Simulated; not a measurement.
# States layer by layer in WSi₂N₄ monolayer

The density of states of WSi₂N₄ monolayer, projected onto the atoms of each layer (PBE-D3(BJ), 18 × 18 k-points in the plane). Symbols along the top name the layers, the dashed line is the valence edge. The brightest or darkest 1 % of values share one colour.

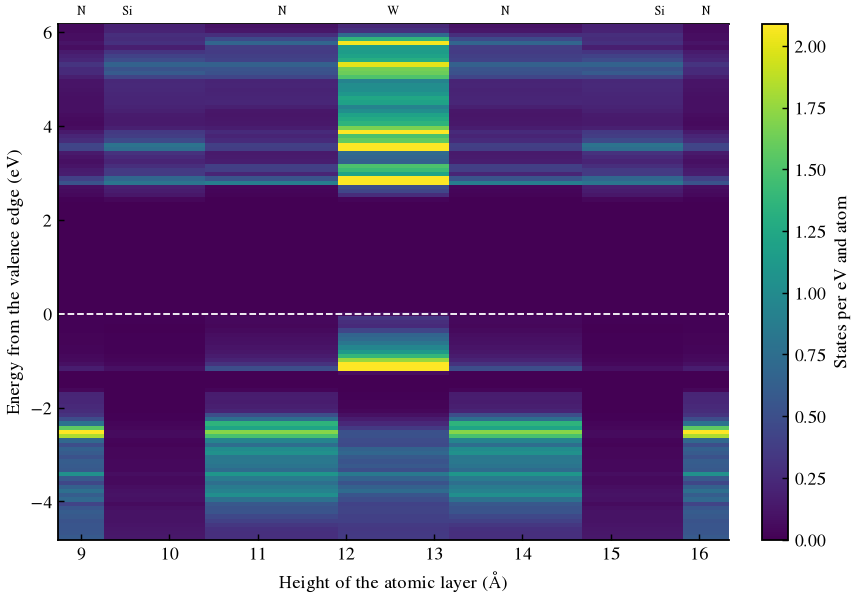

On this mesh of k-points the gap is 2.43 eV, and no layer has states in it. In the top 1 eV of the valence band the W layer at 12.5 Å has the most states per atom (0.73 per eV), in the lowest 1 eV of the conduction band the W layer at 12.5 Å (1.16). Spin–orbit coupling is left out. Whether such a sheet can be made isn't tested here.

Values given without a source come from calculations.

Cost of the run (SCF, bands and DOS, PBE-D3(BJ), Si2WN4, 7 atoms, k-mesh 18×18×1, cutoff 420 eV): 23 s of wall time on 2 threads of Arm Neoverse V2, shared host.
